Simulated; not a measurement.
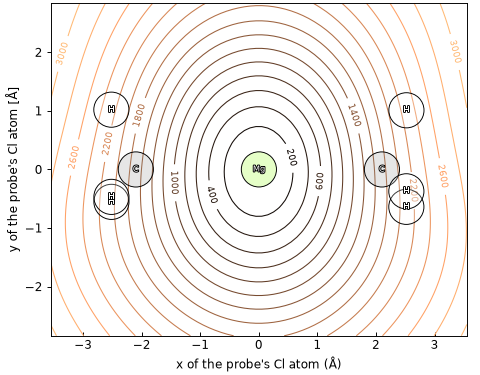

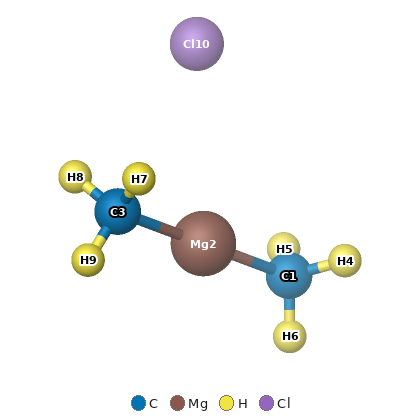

Energy landscape of C₂H₆Mg (SMILES [CH3][Mg][CH3]) with the probe Cl-. The probe is moved over a plane parallel to the molecule's main plane, 3.96 Å above it. First axis: x of the probe's Cl atom. Second axis: y of the probe's Cl atom. Nothing is relaxed (molecule and probe rigid). Grid: 11 × 9 points. Points are written as (first, second). Energies: cm⁻¹, counted from the lowest grid point. The calculation used RKS B3LYP-D4/def2-SVPD.

Drawn: contour lines labelled in cm⁻¹, labelled circles for the molecule's atoms, projected on the plane. Between grid points the surface is interpolated. The second picture is the structure at the lowest point.

> Describe this landscape.

The lowest grid point is at (0.00 Å, 0.00 Å) [nearest 1 Mg at 3.96 Å]. No other kind of well shows on this grid. The highest grid point, (−3.55 Å, 2.84 Å), lies 3197 cm⁻¹ above the lowest. Fitted over the points near the minimum, the curvatures are about 0.088 and 0.15 eV/Å² along the soft and the stiff direction.

Grid values (cm⁻¹):

| y of the probe's Cl atom ↓, x of the probe's Cl atom → | −3.55 | −2.84 | −2.13 | −1.42 | −0.71 | 0.00 | 0.71 | 1.42 | 2.13 | 2.84 | 3.55 |
| --- | --- | --- | --- | --- | --- | --- | --- | --- | --- | --- | --- |
| 2.84 | 3197 | 2903 | 2560 | 2211 | 1937 | 1831 | 1933 | 2202 | 2547 | 2889 | 3184 |
| 2.13 | 3117 | 2746 | 2294 | 1808 | 1410 | 1254 | 1408 | 1804 | 2288 | 2739 | 3110 |
| 1.42 | 3028 | 2593 | 2038 | 1407 | 870 | 656 | 873 | 1412 | 2046 | 2603 | 3038 |
| 0.71 | 2931 | 2459 | 1841 | 1104 | 451 | 187 | 458 | 1117 | 1865 | 2491 | 2963 |
| 0.00 | 2831 | 2347 | 1727 | 970 | 282 | 0 | 290 | 990 | 1765 | 2398 | 2881 |
| −0.71 | 2763 | 2286 | 1713 | 1030 | 410 | 156 | 420 | 1053 | 1754 | 2340 | 2815 |
| −1.42 | 2780 | 2334 | 1834 | 1277 | 791 | 595 | 799 | 1296 | 1864 | 2373 | 2816 |
| −2.13 | 2889 | 2505 | 2091 | 1665 | 1316 | 1180 | 1320 | 1674 | 2104 | 2520 | 2903 |
| −2.84 | 3038 | 2732 | 2409 | 2097 | 1857 | 1765 | 1857 | 2097 | 2409 | 2732 | 3039 |

The whole map (99 points run) took 11 min on 1 thread of Arm Neoverse V2, on a shared host.
